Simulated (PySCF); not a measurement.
```xyz
7
charge 0, multiplicity 1
C     0.2673    0.7689    0.1841
C     0.2322   -0.6599   -0.1614
O    -0.4941   -0.2382    0.9932
H     1.2314    1.1165    0.7595
H    -0.4539    1.5274   -0.1615
H     1.2071   -1.2480    0.0571
H    -0.3459   -1.3576   -0.7753
```

Geometry: a frame of a GFN2-xTB molecular-dynamics simulation, not a minimum.

What structure does this define?

Formula C₂H₄O. Its SMILES string is `C1CO1`. Independent rings (smallest set): 1 of 3 members. Among its groups: ether.

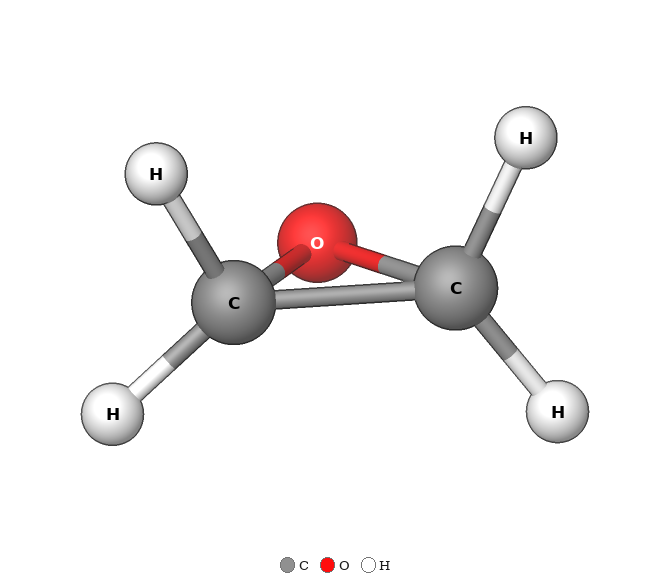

Timing: the TDDFT PBE0/def2-SVPD run behind this (7 atoms in its input) took 7.7 s of wall time on one thread (processor not recorded).
